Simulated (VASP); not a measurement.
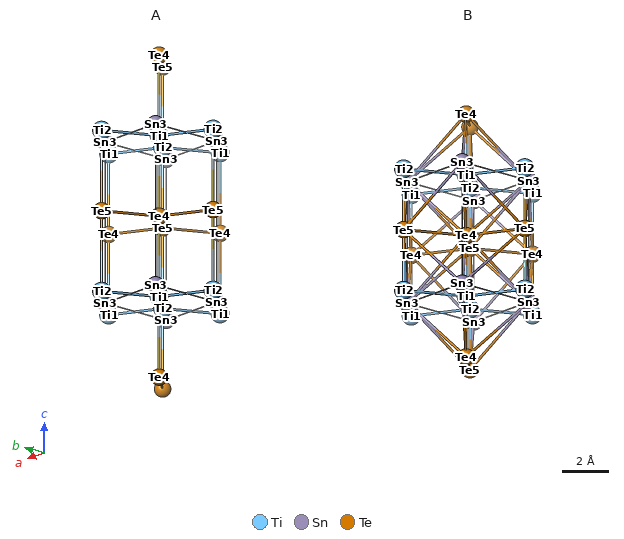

Two geometries of a crystal of Ti₂SnTe₂ (a generated structure, set up in P6/mmm), drawn at one scale. One is the start of a relaxation, the other its converged end. Style: ball-and-stick. Shown: the cell of the calculation, from a free direction.

These are results of VASP, Kohn-Sham DFT of a periodic cell, PBE, VASP PAW PBE potentials, recommended, not measurements. Settings: plane-wave cutoff 520 eV; k-point mesh 3 × 3 × 2; occupations gaussian; smearing width 0.15 eV; no spin polarisation.

> Which geometry has the lower energy?

Structure B is the relaxed one. The run lets cell and atoms move. No atom moves by more than 0.005 Å relative to the cell. The volume changes by −10.9 %, with a = b 4.869 → 5.294 Å (+8.7 %), c 7.144 → 5.386 Å (−24.6 %). Near-neighbour distances that change, for instance: Ti1–Te4 3.572 → 2.693 Å, Sn3–Te4 4.546 → 4.074 Å, Te4–Te5 2.811 → 3.057 Å, Ti1–Sn3 2.811 → 3.057 Å. The space group stays P6/mmm (No. 191). The energy falls by 2.157 eV per cell of the calculation in 17 geometry steps. All forces vanish by symmetry, so only the cell relaxes. Pressure: 2.95 GPa at the start and −0.14 GPa at the end. At step 5 the optimiser overshot: the energy rose above the start, and later steps came back. The volume changes by over a tenth within one run on a fixed set of plane waves, so the end point should be relaxed again from the new cell.

Time and hardware: the PBE cell relaxation behind this (5 atoms in its input) took 5.7 min of wall time on one MPI rank of Intel Xeon 6975P-C (Granite Rapids). Launch command: `mpirun -np 1 vasp_std > vasp.out`. The host was shared, so the time is rough.
